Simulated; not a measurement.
## Electronic structure of C$_{2}$H$_{7}$NSi (SMILES C1NC[SiH2]1) in real space

The calculation's input:

```
crystal:
  periodic: [false, false, false]
  atoms:
    - { symbol: C, position_ang: [-0.5401, 0.9571, -0.17] }
    - { symbol: "N", position_ang: [0.0506, 0.577, 1.0765] }
    - { symbol: C, position_ang: [0.1005, -0.8636, 0.7754] }
    - { symbol: Si, position_ang: [0.272, -0.4639, -1.0606] }
    - { symbol: H, position_ang: [-1.6801, 0.9552, -0.172] }
    - { symbol: H, position_ang: [-0.2772, 2.0017, -0.5433] }
    - { symbol: H, position_ang: [0.9875, 1.0239, 1.2573] }
    - { symbol: H, position_ang: [1.0555, -1.3441, 1.192] }
    - { symbol: H, position_ang: [-0.7556, -1.4072, 1.129] }
    - { symbol: H, position_ang: [1.571, -0.2172, -1.56] }
    - { symbol: H, position_ang: [-0.7187, -1.2759, -1.9036] }
basis:
  gaussian: { orbitals: "6-31G" }
hamiltonian:
  xc: pbe
  dispersion: d4
relax:
  f_tol: 0.02
  max_steps: 40
scf:
  lower_state_search: "off"
output:
  orbitals: {}
```

Launched as:

```sh
dft run input.yaml --threads 1 --pin off --max-ram 2048MiB --backend cpu --events-out ev --progress --plain --runs-dir out
```

The fields are those of the run's last geometry, not of the input's.

All numbers below come from an electronic-structure code, RKS PBE-D4/6-31G.

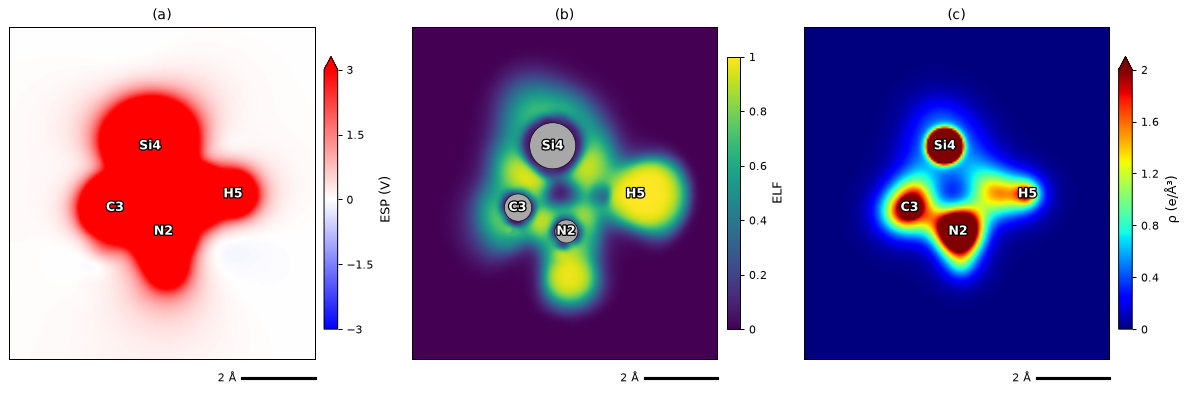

Figure 1. (a) electrostatic potential; (b) ELF; (c) total electron density on the plane of atoms N2, C3 and Si4. Grey discs cover the atomic cores in the ELF map.

### What do the fields say about this system?

Atoms in the plane: N, C, Si and H.
C–N (1.49 Å): ρ at the midpoint is about 1.7 e/Å³; the ELF peaks at about 0.90 between the atoms: a shared electron pair.
C–Si (1.96 Å): the density is about 0.75 e/Å³ at the midpoint; the ELF peaks at about 0.95 between the atoms; localised, covalent bonding.
The potential has no marked negative region in this plane.

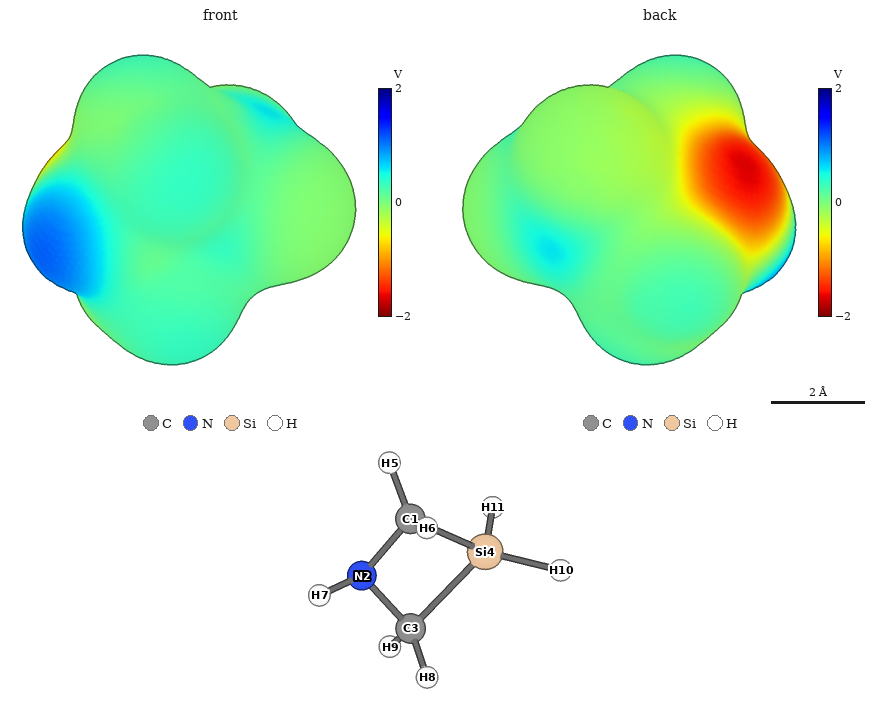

Figure 2. The electrostatic potential painted on the density surface at 0.001 e/bohr³, seen from the front and from behind; red is negative and blue positive. The bare structure is drawn below in the same view.

### Describe the electrostatic potential map.

The most negative region (about −1.6 V) lies over N2, the most positive (about +1.1 V) over H7. N2 is a likely acceptor of a hydrogen bond.

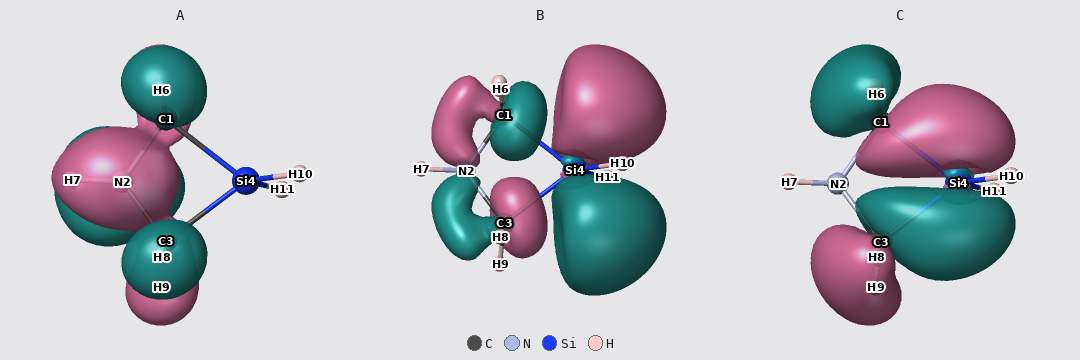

Figure 3. Three frontier orbitals at ±0.08 Å⁻³ᐟ² (teal and pink are the two phases), in no order.

### Which picture is the HOMO−1, the HOMO and the LUMO?

C is the HOMO−1 (−6.83 eV). By Hirshfeld shares it lies mainly on Si4 (about 30 %), C1 (about 25 %) and C3 (about 25 %). A is the HOMO (−4.30 eV). It lies mainly on N2 (about 65 %), C1 (about 5 %) and C3 (about 5 %). B is the LUMO (−0.29 eV). It lies mainly on Si4 (about 55 %), C1 (about 10 %) and C3 (about 10 %).

### What is the HOMO–LUMO gap?

4.01 eV between the orbital energies.

The PBE-D4/6-31G relaxation behind this (11 atoms in its input) took 24 s of wall time on one thread of Arm Neoverse V2, with a peak memory of 0.12 GiB. The host was shared with other jobs. The program was a development build.
